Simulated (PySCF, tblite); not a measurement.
**C₂H₆GeS₂Se: geometry, infrared bands and NMR shifts**

Wanted: the infrared bands and NMR shifts of C₂H₆GeS₂Se (`S=C(CS)[Se][GeH3]`), by calculation.

Computed with tblite 0.8.0 and PySCF 2.14.0, with density-fitted response routines of our own, on a single molecule in the gas phase. Atoms are numbered from 0 throughout.

**1. Starting geometry**

12 atoms, charge 0, multiplicity 1; geometry from: force field or distance geometry start.

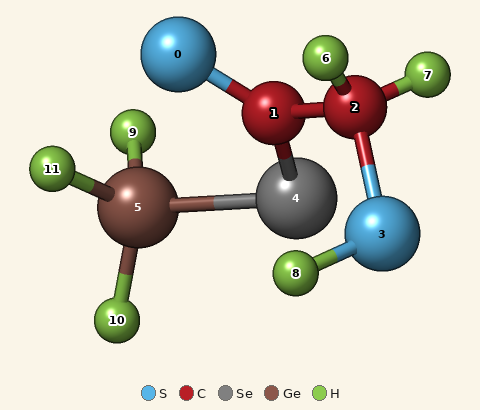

The starting geometry (sulfur blue, carbon red, selenium grey, germanium brown, hydrogen green), atoms numbered.

**2. Optimising the geometry with GFN2-xTB**

Job settings and geometry (Å):

```
{"job": {"kind": "relax", "xc": "GFN2-xTB", "basis": "xTB"}, "charge": 0, "multiplicity": 1}
S     -0.248900    -0.545700     1.927700
C     -0.592000    -0.537500     0.512400
C     -1.972100    -0.757600     0.045800
S     -2.602400     0.664400    -0.926300
Se     0.773000    -0.266500    -0.786400
Ge     2.694600     0.415300     0.391000
H     -2.618300    -0.832000     0.943900
H     -2.091800    -1.665700    -0.554800
H     -2.659200     1.830600    -0.146500
H      3.693000    -0.747900     0.628800
H      3.393900     1.593700    -0.356100
H      2.231300     0.848200     1.823900
```

Run with:

```
OMP_NUM_THREADS=1 python probes_run.py task.json out
```

This one command runs all jobs of the session in turn.

The log of the run:

```text
step      E/eV     max force
  0    -513.69630   11.422
  1    -514.30777    4.800
  2    -514.57797    2.556
  3    -514.72039    1.495
  4    -514.76216    0.672
  5    -514.82861    0.421
  6    -514.85360    0.503
  7    -514.87350    0.381
  8    -514.88741    0.307
  9    -514.89413    0.296
 10    -514.90000    0.235
 11    -514.90638    0.218
 12    -514.91242    0.220
 13    -514.91701    0.183
 14    -514.92064    0.178
 15    -514.92445    0.154
 16    -514.92836    0.153
 17    -514.93117    0.126
 18    -514.93280    0.116
 19    -514.93404    0.107
 20    -514.93544    0.120
 21    -514.93720    0.167
 22    -514.93902    0.154
 23    -514.94045    0.096
 24    -514.94154    0.080
 25    -514.94253    0.104
 26    -514.94363    0.132
 27    -514.94513    0.145
 28    -514.94741    0.162
 29    -514.95095    0.217
 30    -514.95652    0.303
 31    -514.96451    0.364
 32    -514.97374    0.318
 33    -514.98256    0.253
 34    -514.98794    0.208
 35    -514.99173    0.230
 36    -514.99498    0.211
 37    -514.99902    0.161
 38    -515.00319    0.201
 39    -515.00841    0.227
 40    -515.01431    0.216
 41    -515.01859    0.189
 42    -515.02151    0.156
 43    -515.02425    0.224
 44    -515.02691    0.190
 45    -515.02919    0.149
 46    -515.03076    0.112
 47    -515.03172    0.071
 48    -515.03244    0.098
 49    -515.03384    0.115
 50    -515.03516    0.116
 51    -515.03652    0.107
 52    -515.03768    0.103
 53    -515.03871    0.109
 54    -515.03980    0.084
 55    -515.04090    0.075
 56    -515.04171    0.073
 57    -515.04222    0.063
 58    -515.04265    0.058
 59    -515.04310    0.057
 60    -515.04352    0.048
 61    -515.04384    0.049
 62    -515.04407    0.037
 63    -515.04422    0.028
 64    -515.04434    0.027
 65    -515.04443    0.022
 66    -515.04450    0.021
 67    -515.04455    0.018
 68    -515.04459    0.016
 69    -515.04461    0.012
 70    -515.04464    0.014
 71    -515.04468    0.018
 72    -515.04474    0.023
 73    -515.04482    0.029
 74    -515.04490    0.025
 75    -515.04497    0.024
 76    -515.04504    0.025
 77    -515.04514    0.034
 78    -515.04529    0.038
 79    -515.04548    0.043
 80    -515.04568    0.041
 81    -515.04583    0.031
 82    -515.04591    0.020
 83    -515.04594    0.017
 84    -515.04596    0.014
 85    -515.04599    0.016
 86    -515.04603    0.023
 87    -515.04608    0.022
 88    -515.04610    0.011
 89    -515.04610    0.008
```

Hardware: 1 thread of Arm Neoverse N1, shared host.

The steps of the relaxation: (not every step is listed)

| step | energy from step 0 (eV) | largest force (eV/Å) |
| --- | --- | --- |
| 0 | 0.0000 | 11.4220 |
| 1 | -0.6115 | 4.8005 |
| 2 | -0.8817 | 2.5560 |
| 3 | -1.0241 | 1.4947 |
| 4 | -1.0659 | 0.6719 |
| 5 | -1.1323 | 0.4215 |
| 6 | -1.1573 | 0.5032 |
| 7 | -1.1772 | 0.3809 |
| 8 | -1.1911 | 0.3073 |
| 15 | -1.2282 | 0.1540 |
| 22 | -1.2427 | 0.1535 |
| 29 | -1.2547 | 0.2166 |
| 36 | -1.2987 | 0.2110 |
| 43 | -1.3280 | 0.2242 |
| 50 | -1.3389 | 0.1158 |
| 57 | -1.3459 | 0.0628 |
| 64 | -1.3480 | 0.0271 |
| 71 | -1.3484 | 0.0182 |
| 78 | -1.3490 | 0.0384 |
| 84 | -1.3497 | 0.0136 |
| 85 | -1.3497 | 0.0156 |
| 86 | -1.3497 | 0.0227 |
| 87 | -1.3498 | 0.0217 |
| 88 | -1.3498 | 0.0106 |
| 89 | -1.3498 | 0.0082 |

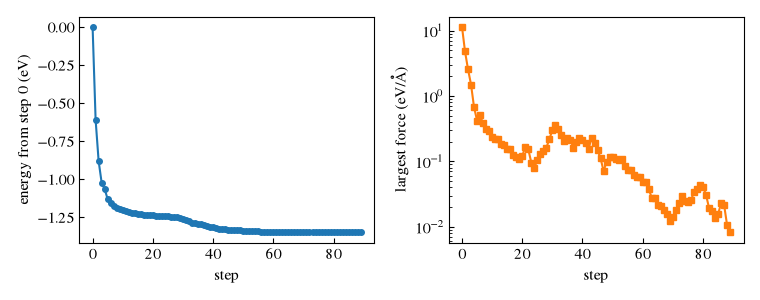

Energy and force, step by step.

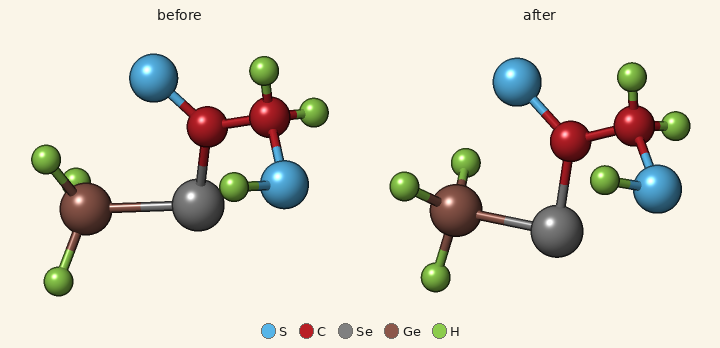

Before and after, at one scale.

Distances of close pairs at the start and the end, largest changes first:

| bond | before (Å) | after (Å) | change (Å) |
| --- | --- | --- | --- |
| S0–C1 | 1.456 | 1.634 | +0.177 |
| S3–H8 | 1.404 | 1.332 | -0.072 |
| Ge5–H11 | 1.567 | 1.495 | -0.072 |
| Ge5–H9 | 1.551 | 1.494 | -0.057 |
| Ge5–H10 | 1.561 | 1.504 | -0.057 |
| C2–H6 | 1.109 | 1.090 | -0.019 |
| C1–C2 | 1.473 | 1.490 | +0.017 |
| C1–Se4 | 1.904 | 1.889 | -0.015 |

The final coordinates are the input of the step that follows.

**3. Vibrational analysis with GFN2-xTB**

Job settings and geometry (Å):

```
{"job": {"kind": "ir", "xc": "GFN2-xTB", "basis": "xTB"}, "charge": 0, "multiplicity": 1}
S      0.053246    -0.759753     1.948661
C     -0.482347    -0.393144     0.449296
C     -1.876856    -0.727788     0.044241
S     -2.655132     0.579699    -0.962000
Se     0.596275     0.437172    -0.860229
Ge     2.525367     0.450489     0.474253
H     -2.495451    -0.937892     0.917131
H     -1.873854    -1.604093    -0.610274
H     -2.626791     1.519766    -0.018840
H      2.924084    -0.937691     0.857204
H      3.584271     1.050381    -0.408992
H      2.328388     1.322170     1.672961
```

The log of the run:

```text
mode    cm-1     km/mol
  1     -10.3      1.73
  2      51.9      2.70
  3     103.9      2.72
  4     130.0      8.65
  5     232.7     20.80
  6     236.7     17.65
  7     242.6      1.31
  8     267.7      0.92
  9     316.7     16.01
 10     417.1      1.85
 11     459.1     40.41
 12     475.2     41.18
 13     488.9     19.76
 14     710.4    589.86
 15     711.3      4.79
 16     765.2      6.79
 17     807.2     94.93
 18     835.1    107.81
 19     902.6     38.74
 20     969.8    112.21
 21    1106.9     19.84
 22    1159.1     43.34
 23    1212.7     17.82
 24    1403.9      8.23
 25    1942.3    111.82
 26    2031.4    332.81
 27    2058.1    324.49
 28    2428.1    101.78
 29    2949.7      2.13
 30    2983.4      3.06
```

Which atoms move in the most intense modes:

| cm⁻¹ | km/mol | atoms |
| --- | --- | --- |
| 710 | 589.9 | H10 34 %, H11 31 %, H9 31 % |
| 807 | 94.9 | H9 44 %, H11 42 %, H10 13 % |
| 835 | 107.8 | H10 53 %, H11 24 %, H9 22 % |
| 970 | 112.2 | C1 37 %, C2 24 %, H6 14 % |
| 1942 | 111.8 | H10 59 %, H11 21 %, H9 20 % |
| 2031 | 332.8 | H10 40 %, H11 36 %, H9 22 % |
| 2058 | 324.5 | H9 57 %, H11 41 % |
| 2428 | 101.8 | H8 97 % |

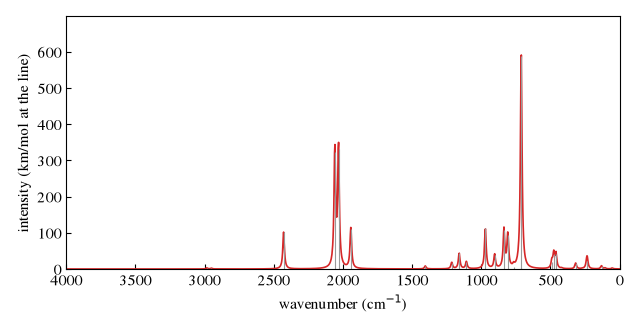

The infrared spectrum from these modes, unscaled. Lines are broadened to a width of 14 cm⁻¹ (Lorentzian).

**4. NMR shieldings: PBE0/pcSseg-1**

Settings changed since step 3:

```diff
@@ -1,2 +1,2 @@
-{"job": {"kind": "ir", "xc": "GFN2-xTB", "basis": "xTB"}, "charge": 0, "multiplicity": 1}
+{"job": {"kind": "nmr", "xc": "PBE0", "basis": "pcSseg-1"}, "charge": 0, "multiplicity": 1}
 S      0.053246    -0.759753     1.948661
```

With the program's defaults for keys left out, this is: GIAO PBE0/pcSseg-1 NMR shielding, non-relativistic, gas phase.

The log of the run:

```text
coarse grid: 52576 points
cycle   1  E = -5353.2380630410  dE = -9.861e-01  |g| = 1.104e+00  |ddm| = 3.765e+00
cycle   2  E = -5353.1425526887  dE =  9.551e-02  |g| = 1.111e+00  |ddm| = 1.386e+00
cycle   3  E = -5353.2731941551  dE = -1.306e-01  |g| = 3.923e-01  |ddm| = 1.342e+00
cycle   4  E = -5353.3135926325  dE = -4.040e-02  |g| = 1.357e-01  |ddm| = 6.042e-01
cycle   5  E = -5353.3175680117  dE = -3.975e-03  |g| = 1.945e-02  |ddm| = 1.422e-01
cycle   6  E = -5353.3176287481  dE = -6.074e-05  |g| = 7.306e-03  |ddm| = 3.510e-02
cycle   7  E = -5353.3176452480  dE = -1.650e-05  |g| = 3.297e-03  |ddm| = 1.483e-02
cycle   8  E = -5353.3176475769  dE = -2.329e-06  |g| = 3.518e-04  |ddm| = 4.043e-03
final grid: 104256 points
cycle   9  E = -5353.3176772880  dE = -2.204e-08  |g| = 4.745e-04  |ddm| = 1.751e-03
cycle  10  E = -5353.3176772182  dE =  6.976e-08  |g| = 7.306e-04  |ddm| = 1.134e-03
cycle  11  E = -5353.3176773321  dE = -1.139e-07  |g| = 1.337e-04  |ddm| = 7.314e-04
cycle  12  E = -5353.3176773368  dE = -4.755e-09  |g| = 1.853e-05  |ddm| = 1.552e-04
cycle  13  E = -5353.3176773369  dE = -7.094e-11  |g| = 4.531e-06  |ddm| = 2.832e-05
converged SCF energy = -5353.3176773369

GIAO shielding tensors (ppm)
atom      isotropic    diamagn.    paramagn.     s11        s22        s33       span
  0 S     -407.747    1058.030   -1465.777  -1399.437   -302.820    479.017   1878.454
  1 C      -90.118     259.878    -349.996   -236.691   -138.786    105.123    341.814
  2 C      135.539     247.212    -111.672    114.744    122.107    169.768     55.024
  3 S      520.543    1054.764    -534.221    311.254    525.216    725.159    413.906
  4 Se    1143.530    2998.971   -1855.441     62.062   1141.471   2227.057   2164.995
  5 Ge    1541.727    2754.469   -1212.742   1413.148   1578.073   1633.958    220.810
  6 H       27.160      29.259      -2.098     20.413     28.233     32.835     12.423
  7 H       27.855      28.348      -0.493     24.267     26.109     33.190      8.923
  8 H       29.296      29.728      -0.432     23.736     27.074     37.077     13.341
  9 H       27.295      28.449      -1.154     20.241     22.303     39.342     19.102
 10 H       27.249      27.993      -0.744     20.311     21.623     39.812     19.501
 11 H       27.353      28.458      -1.105     20.297     22.228     39.534     19.237
```

It took 72 s on 1 thread of Arm Neoverse N1, shared host; peak memory 0.9 GiB.

The references, computed at this level on geometries of the same kind, shield at (ppm): ¹H TMS 31.72, ¹³C TMS 186.9, ⁷⁷Se Me2Se 1758, ³³S CS2 504, ⁷³Ge GeMe4 1331. Their shielding less the atom's gives the shift. The references are single molecules in the gas phase. Atoms listed in one row are averaged.

| atoms | environment | σ (ppm) | δ (ppm) |
| --- | --- | --- | --- |
| C1 | thiocarbonyl carbon | -90.1 | 277.0 |
| C2 | sp3 CH2 bonded to S | 135.5 | 51.4 |
| H9, H10, H11 | hydrogen on a germanium bonded to Se | 27.30 | 4.42 |
| H6, H7 | hydrogen on an sp3 CH2 bonded to S | 27.51 | 4.21 |
| H8 | hydrogen on a thiol sulfur | 29.30 | 2.42 |
| S0 | thione sulfur | -408 | 911 |
| S3 | thiol sulfur | 521 | -17 |
| Se4 | selenium bonded to C, Ge | 1144 | 615 |
| Ge5 | germanium bonded to Se, 3 H | 1542 | -211 |

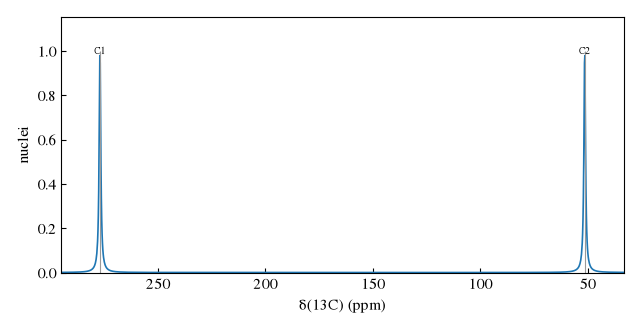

¹³C lines at the computed shifts, without couplings. Lines are broadened to a width of 0.90 ppm (Lorentzian).

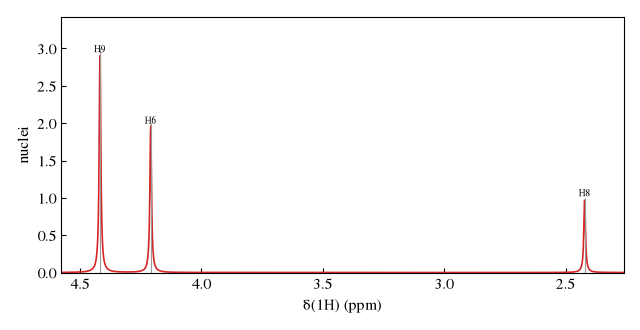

¹H lines at the computed shifts, without couplings. Lines are broadened to a width of 0.01 ppm (Lorentzian).

Charges from the same density, by scheme (e):

| atoms | Mulliken | IAO | Hirshfeld | ESP fit |
| --- | --- | --- | --- | --- |
| S0 | -0.02 | -0.08 | -0.09 | -0.14 |
| C1 | -0.39 | -0.21 | 0.00 | -0.05 |
| C2 | -0.20 | -0.35 | -0.08 | -0.15 |
| S3 | -0.10 | -0.04 | -0.04 | -0.27 |
| Se4 | -0.09 | 0.05 | 0.01 | -0.06 |
| Ge5 | 0.22 | 0.38 | 0.24 | 0.18 |

IAO charges:

| atom | value (e) |
| --- | --- |
| S0 | -0.08 |
| C1 | -0.21 |
| C2 | -0.35 |
| S3 | -0.04 |
| Se4 | 0.05 |
| Ge5 | 0.38 |
| H6 | 0.18 |
| H7 | 0.19 |
| H8 | 0.10 |
| H9 | -0.07 |
| H10 | -0.09 |
| H11 | -0.07 |

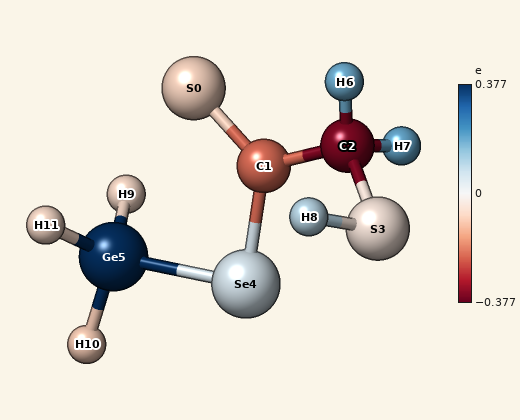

IAO charges, as colours on the atoms.

Mayer bond orders: S0–C1 1.74, C1–C2 0.95, C2–S3 1.03, C1–Se4 1.09, Se4–Ge5 0.86.

**5. Results**

```
                                                              quantity                 value
                             strongest single infrared mode (GFN2-xTB)  710 cm⁻¹, 590 km/mol
                                          zero-point energy (GFN2-xTB)         40.6 kcal/mol
                                ¹³C shifts against TMS (PBE0/pcSseg-1)       277.0, 51.4 ppm
¹H shifts against TMS (PBE0/pcSseg-1, means over atoms taken as alike)  4.42, 4.21, 2.42 ppm
                                ³³S shifts against CS2 (PBE0/pcSseg-1)          911, -17 ppm
                             ⁷⁷Se shifts against Me2Se (PBE0/pcSseg-1)               615 ppm
                             ⁷³Ge shifts against GeMe4 (PBE0/pcSseg-1)              -211 ppm
```

In words: The optimisation took 89 steps and gained 1.350 eV; among the close pairs (by a distance rule), S0–C1 changed most, from 1.456 to 1.634 Å. The lowest mode is slightly imaginary (10i cm⁻¹), a soft motion within the noise of the Hessian, so the minimum is not strictly shown. Unscaled tight-binding wavenumbers are off by several per cent, some by more. Its intensities can rank the bands wrongly. The most deshielded carbon is C1 (thiocarbonyl carbon), at 277.0 ppm: low-lying n→π* states of the double bond to the heteroatom give a large paramagnetic term (-350 ppm). At PBE0/pcSseg-1: The widest tensor belongs to Se4: span 2165 ppm, with a paramagnetic part of -1855 ppm. Spin-orbit coupling is left out, which matters for shieldings and couplings at and beside the heavy atoms.
